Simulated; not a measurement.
## TiO2 monolayer (2H), mode at Γ of 300.6i cm⁻¹, pattern of space group no. 5: energy from the parent against largest atomic shift, fitted and tested on a withheld row

System: TiO2 monolayer (2H), mode at Γ of 300.6i cm⁻¹, pattern of space group no. 5, 1 Ti and 2 O in the cell. Cell as run: a = 2.882, b = 2.882, c = 28.700 Å, angles 90.0, 90.0, 120.0°, 3 atoms. From the study “What TiO2 monolayer (2H) distorts into”.

Method: DFT PBE, scalar-relativistic, plane waves, PAW. Settings shared by all rows: cutoff 420 eV. Each path keeps the symmetry of its pattern, so a lower phase may lie along a pattern not tried. In a sheet or slab the interpolated bending branch near Γ is rough, since the rotational sum rule isn't imposed. The starting cell was built on a prototype and not taken from a measurement.

Computed values, one withheld:

| largest atomic shift (Å) | energy from the parent (meV/atom) |
| --- | --- |
| 0 | 0.00 |
| 0.04 | -2.76 |
| 0.08 | -10.19 |
| 0.14 | ? |
| 0.22 | -42.42 |
| 0.32 | -38.60 |
| 0.45 | 34.74 |

Q: Choose a law, fit it, and give the withheld energy from the parent (largest atomic shift = 0.14 Å).

**Law.** Measured from the parent, where it is zero, the energy is expanded in even powers of the amplitude, as for a mode whose two signs are alike. In symbols, E = c2 u² + c4 u⁴ + c6 u⁶, with energy from the parent in meV/atom.

**Fit.** Least squares on 5 rows gives c2 = -1470.03, c4 = 13328.5 and c6 = -25788.6.

| largest atomic shift (Å) | computed | fit | computed − fit |
| --- | --- | --- | --- |
| 0.04 | -2.76 | -2.318 | -0.442 |
| 0.08 | -10.19 | -8.869 | -1.321 |
| 0.22 | -42.42 | -42.851 | 0.431 |
| 0.32 | -38.60 | -38.462 | -0.138 |
| 0.45 | 34.74 | 34.728 | 0.012 |

The quadratic term is negative, so the parent is unstable along this mode; the fit's minimum lies at u = 0.263 Å, 46.4 meV/atom down.

**Prediction.** At largest atomic shift = 0.14 Å the law predicts -23.886 meV/atom. The computed value is -25.58 meV/atom, 1.694 below the prediction (7.1 % of it). The row lies between fitted rows, so this is an interpolation. The miss is 2.6 times the rms residual of the fit, 0.655.

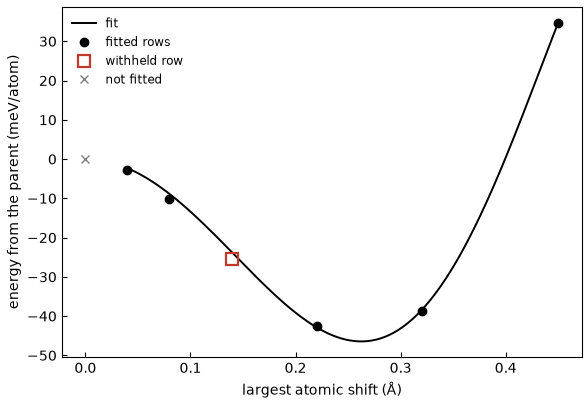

The rows, the fitted law and the withheld row.

Wall times in the study that this comes from, which may hold more runs than are used here (PBE, TiO2, 3 atoms, cutoff 420 eV), all on 8 threads of Arm Neoverse V1, shared host:

| run | k-mesh | q-mesh | runs | wall time |
| --- | --- | --- | --- | --- |
| SCF | 9×9×1 | – | 1 | 1.1 s |
| cell relaxation | 9×9×1 | – | 2 | 1.6 to 8.9 s each |
| cell relaxation | 12×12×1 | – | 3 | 3.6 to 61 s each |
| DFPT phonons and Raman tensors | 12×12×1 | – | 1 | 83 s |
| DFPT phonons | 12×12×1 | 6×6×1 | 1 | 3.5 min |
| SCF | 12×12×1 | – | 15 | 1.1 to 3.6 s each |
| DFPT phonons and Raman tensors | 9×9×1 | – | 1 | 3.1 min |

[Hosts, paths, dates, database ids (printed as entryN), source tags and the programs' standing remarks are cut or masked in the printed files.]
